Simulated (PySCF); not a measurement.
# NMR shielding calculation of C$_{5}$H$_{7}$AlFN

C$_{5}$H$_{7}$AlFN, SMILES Fc1cc[n+]([AlH3-])cc1, computed with GIAO PBE0/pcSseg-1 NMR shielding, non-relativistic, gas phase (PySCF 2.14.0).

The geometry comes from this level: GFN2-xTB. Figures and captions count atoms from 1; the log counts them from 0 in places.

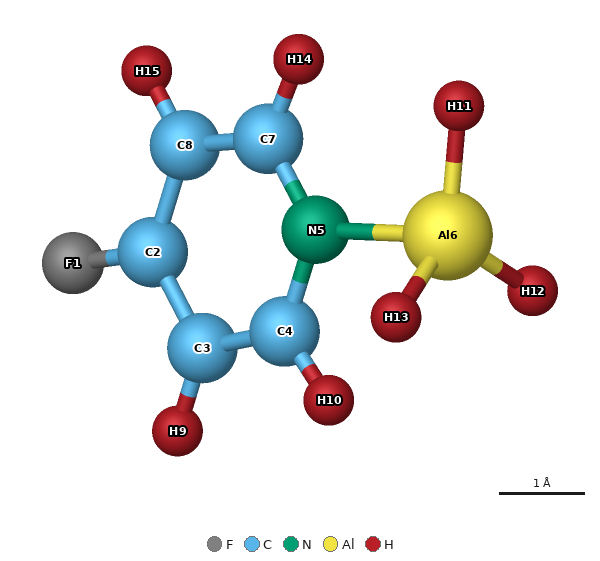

The structure (ball-and-stick view, seen at a tilt; atoms are numbered from 1 in the order of the input). Sticks mark near contacts. Bond lengths as drawn: Al–H 1.57 to 1.58 Å, Al–N 2.00 Å, C–C 1.38 to 1.39 Å, C–F 1.33 Å, C–H 1.08 Å and C–N 1.32 Å.

Summary:

```csv
quantity,value
outcome,converged
total energy,−591.206965 hartree
HOMO,−7.25 eV
LUMO,−2.05 eV
dipole moment,5.45 D
"isotropic shielding, F",262.6 ppm
"isotropic shielding, C",5.1 to 68.6 ppm
"isotropic shielding, N",−10.8 ppm
"isotropic shielding, Al",415.0 ppm
"isotropic shielding, H",22.3 to 27.3 ppm
hardware,"1 CPU thread, shared host"
wall time,23 s
peak memory,0.81 GiB
```

Input:
```
{"job": {"kind": "nmr", "xc": "PBE0", "basis": "pcSseg-1"}, "charge": 0, "multiplicity": 1}
F     -3.450110     0.359172    -0.016290
C     -2.120789     0.256947     0.007194
C     -1.532196    -0.974968     0.266115
C     -0.152511    -1.021153     0.274374
N      0.596406     0.047024     0.053313
Al     2.541481    -0.405992    -0.061758
C      0.030610     1.216883    -0.192154
C     -1.342754     1.380839    -0.228152
H     -2.137787    -1.848237     0.446020
H      0.405509    -1.930367     0.462027
H      3.126868     1.039331    -0.260141
H      2.421243    -1.361543    -1.311852
H      2.691242    -1.119053     1.335508
H      0.717679     2.033808    -0.363061
H     -1.799305     2.335298    -0.433055
```

The first line tells a small driver script what to run in PySCF; the rest is the geometry in Å.

Run as:
```bash
OMP_NUM_THREADS=1 python <driver script> task.json out
```

Output:
```
coarse grid: 13544 points
cycle   1  E = -591.1069774103  dE =  1.280e+00  |g| = 4.810e-01  |ddm| = 3.631e+00
cycle   2  E = -591.0863448518  dE =  2.063e-02  |g| = 6.383e-01  |ddm| = 9.109e-01
cycle   3  E = -591.1557278391  dE = -6.938e-02  |g| = 8.326e-02  |ddm| = 4.844e-01
cycle   4  E = -591.1566585043  dE = -9.307e-04  |g| = 5.044e-02  |ddm| = 8.946e-02
cycle   5  E = -591.1572856892  dE = -6.272e-04  |g| = 9.984e-03  |ddm| = 5.141e-02
cycle   6  E = -591.1573057881  dE = -2.010e-05  |g| = 4.604e-03  |ddm| = 1.290e-02
cycle   7  E = -591.1573100862  dE = -4.298e-06  |g| = 4.401e-04  |ddm| = 3.732e-03
final grid: 128136 points
cycle   8  E = -591.2069560988  dE = -3.248e-05  |g| = 6.215e-03  |ddm| = 3.483e-02
cycle   9  E = -591.2069507670  dE =  5.332e-06  |g| = 8.458e-03  |ddm| = 1.229e-02
cycle  10  E = -591.2069650701  dE = -1.430e-05  |g| = 1.225e-03  |ddm| = 7.269e-03
cycle  11  E = -591.2069653478  dE = -2.777e-07  |g| = 3.210e-04  |ddm| = 1.269e-03
cycle  12  E = -591.2069653675  dE = -1.967e-08  |g| = 1.597e-04  |ddm| = 3.932e-04
cycle  13  E = -591.2069653729  dE = -5.480e-09  |g| = 2.865e-05  |ddm| = 1.413e-04
cycle  14  E = -591.2069653731  dE = -1.733e-10  |g| = 4.113e-06  |ddm| = 2.359e-05
```

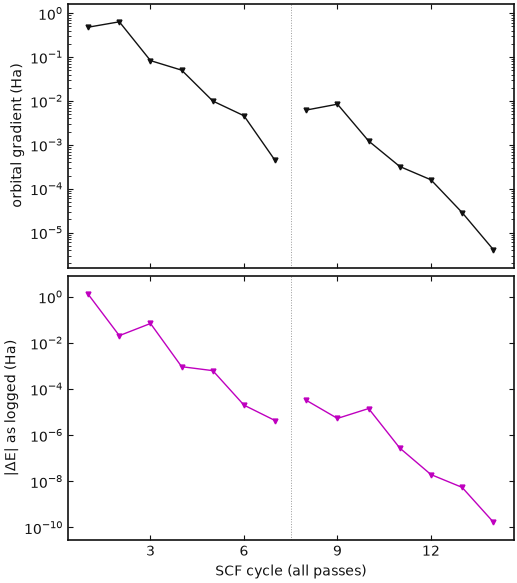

Convergence of the self-consistent field: orbital gradient and size of the energy change against the SCF cycle. The dotted line marks the change from a coarse to the final integration grid. The first 7 cycles use a coarse grid, the final grid takes over at cycle 8, and the field converges after 14 cycles in all.

```
converged SCF energy = -591.2069653731

GIAO shielding tensors (ppm)
atom      isotropic    diamagn.    paramagn.     s11        s22        s33       span
  0 F      262.598     474.243    -211.645    164.205    251.320    372.267    208.062
  1 C        5.116     254.196    -249.079    -88.900     14.994     89.254    178.154
  2 C       68.557     259.400    -190.843    -19.426     56.169    168.929    188.356
  3 C       26.836     253.238    -226.402    -74.796      6.837    148.467    223.263
  4 N      -10.829     331.202    -342.030   -184.398   -129.237    281.150    465.548
  5 Al     415.047     795.436    -380.389    385.997    417.629    441.514     55.516
  6 C       30.760     250.236    -219.476    -71.638     14.704    149.213    220.852
  7 C       68.079     260.523    -192.444    -19.721     55.365    168.594    188.316
  8 H       24.273      29.812      -5.539     21.036     24.270     27.512      6.475
  9 H       22.327      31.119      -8.792     17.240     21.403     28.337     11.096
 10 H       27.278      29.959      -2.681     23.493     27.074     31.267      7.775
 11 H       27.172      29.782      -2.610     23.968     26.449     31.099      7.131
 12 H       27.048      29.839      -2.792     23.787     26.578     30.778      6.991
 13 H       22.607      30.925      -8.318     17.988     22.545     27.288      9.300
 14 H       24.293      29.648      -5.355     21.162     24.296     27.422      6.259
```

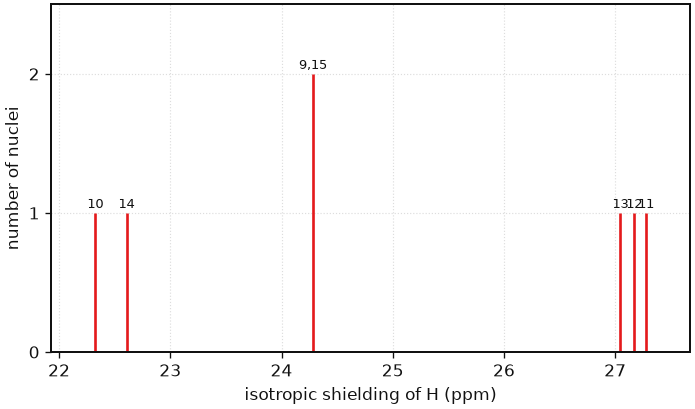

Isotropic shieldings of the hydrogen nuclei in this fixed geometry, labelled by atom number; shielding grows to the right, so chemical shift grows to the left. The least shielded is H10 (22.3 ppm), the most shielded H11 (27.3 ppm).

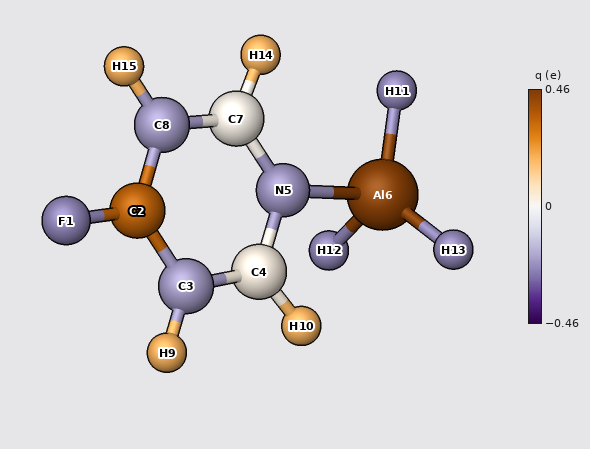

IAO charges, as the colour of each atom (ball-and-stick view, seen at a tilt; atoms are numbered from 1 in the order of the input). By element: F −0.24, C −0.20 to +0.34, N −0.22, Al +0.44 and H −0.24 to +0.19 e.

Hardware used: one thread of Arm Neoverse V1. The machine was shared with other jobs.
